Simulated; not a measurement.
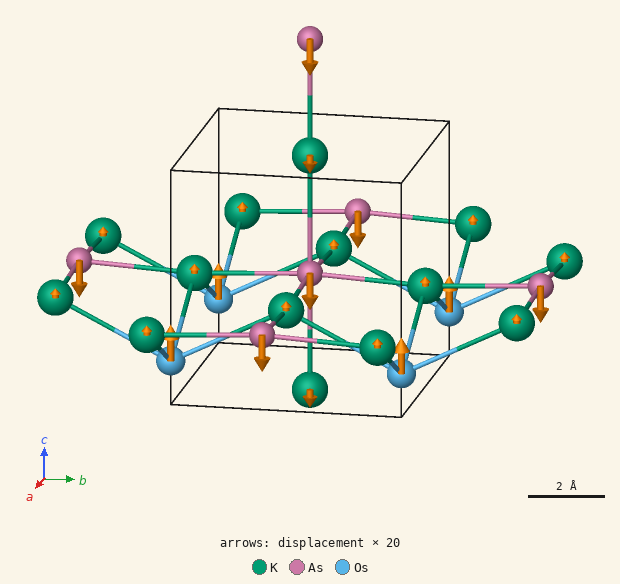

This is a relaxation of crystalline K$_{3}$AsOs (built on the tetragonal perovskite type). The starting structure is drawn; orange arrows show the displacements (the part carried along by the change of the cell is left out), 20 times their true length.

A ball-and-stick model of the cell of the calculation, seen slightly off an axis.

Case: tetragonal perovskite type (P4mm, No. 99).

Level of theory: DFT PBE, scalar-relativistic, plane waves, PAW. (plane-wave cutoff 420 eV; k-point mesh 6 × 6 × 6; occupations gaussian; smearing width 0.1 eV; no spin polarisation; cell and atoms relaxed; force threshold 0.01 eV/Å; at most 80 steps)

Question: What happened in the run?

Answer: Over 3 accepted moves (4 points after the start) the energy falls by 0.3 meV per atom. Largest force component: 0.045 eV/Å at the start, 0.008 eV/Å at the end. Pressure: 0.05 GPa at the start and −0.02 GPa at the end. The SCF was repeated once at an unchanged geometry on a basis and grid sized afresh for the cell, which shifted the energy by less than 0.05 meV per atom at most. The atom that moves furthest relative to the cell is the As atom (0.051 Å along −c). By element the largest moves are As 0.051 Å, Os 0.050 Å, K 0.025 Å. Cell: a = b 6.280 → 6.284 Å (+0.1 %), c 6.481 → 6.536 Å (+0.9 %). Volume +1.0 %. Among the contacts that change: As–K 3.264 → 3.318 Å, K–Os 3.512 → 3.503 Å. Among the angles between lasting bonds that change: As–K–As 173.9° → 176.2°, K–As–K 173.9° → 176.2°. The space group stays P4mm (No. 99).

Cost: the PBE cell relaxation behind this (5 atoms in its input) took 1.8 min of wall time on one thread of virtual AMD Turin (Zen 5), with a peak memory of 0.65 GiB. Launch command: `dft run input.yaml --threads 1 --pin off --max-ram 2560MiB --backend cpu --events-out ev --progress --plain --runs-dir out`. The host was shared, and the program was a development build.
